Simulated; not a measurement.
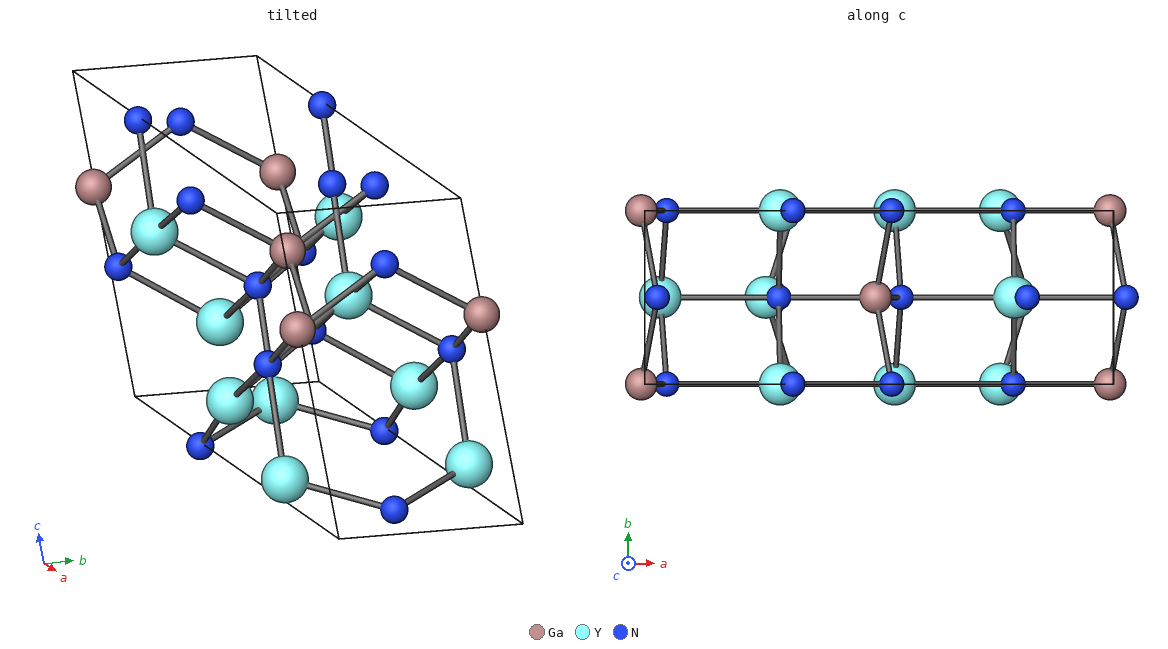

Crystal structure, ball-and-stick style, seen slightly off an axis and along the c axis. The edges of the conventional unit cell are marked.

Y3GaN4, space group Cm (No. 8), a = 12.153 Å, b = 3.753 Å, c = 6.721 Å, α = 90.00°, β = 123.47°, γ = 90.00°. The cell started as a structure type filled with these elements by a generator (whether the compound takes this form wasn't checked). Earlier steps of the study, as a rule a relaxation of our own, may have changed the cell and positions, so they can lie some per cent off the listed ones. The program was used for an electronic-structure calculation on it.

This one geometry was computed with an electronic-structure code (DFT, plane waves, PAW) at five levels of theory: HSE06, PBE, PBE with spin-orbit coupling, r2SCAN and PBE0. It was relaxed beforehand with r2SCAN.

Q: Which level gives the highest pressure at this volume, and what does that say about its equilibrium volume?

A: Highest: PBE (1.7 GPa) and PBE with spin-orbit coupling (1.7 GPa), which points to the largest equilibrium volume. Lowest, with the smallest volume: HSE06 (-1.0 GPa) and PBE0 (-1.0 GPa). Levels within 0.5 GPa of each other can't be told apart.

Q: How does the band gap change with the level of theory?

A: PBE: a gap of 1.08 eV, direct; PBE with spin-orbit coupling: a gap of 1.08 eV, direct; r2SCAN: a gap of 1.42 eV, direct; HSE06: a gap of 2.07 eV, direct; PBE0: a gap of 2.73 eV, direct.

Q: Collect the results in a table.

A:
| level | cutoff (eV) | k-mesh of the run's cell | gap (eV) | pressure (GPa) |
| --- | --- | --- | --- | --- |
| HSE06 | 420 | 4×4×4 | 2.07 | -1.0 |
| PBE | 420 | 8×8×6 | 1.08 | 1.7 |
| PBE with spin-orbit coupling | 420 | 8×8×6 | 1.08 | 1.7 |
| r2SCAN | 500 | 8×8×6 | 1.42 | 0.0 |
| PBE0 | 420 | 4×4×4 | 2.73 | -1.0 |

Gaps are taken on the k-mesh, the band path or extra points of each run.

Timing: 5 timed runs behind this (inputs of 8 atoms) took 23 s to 2.9 min of wall time each (median 2.2 min), on 4 threads of Arm Neoverse V2. Among them: PBE band structure, 23 s; r2SCAN single point, 41 s; HSE06 single point, 2.7 min; PBE0 single point, 2.9 min. Launch command: `dft run input.yaml --threads 4 --pin off --max-ram 6451MiB --backend cpu --events-out ev --progress --plain --runs-dir out`. Each time covers all that its run computed. The hosts were shared, and the program was a development build.
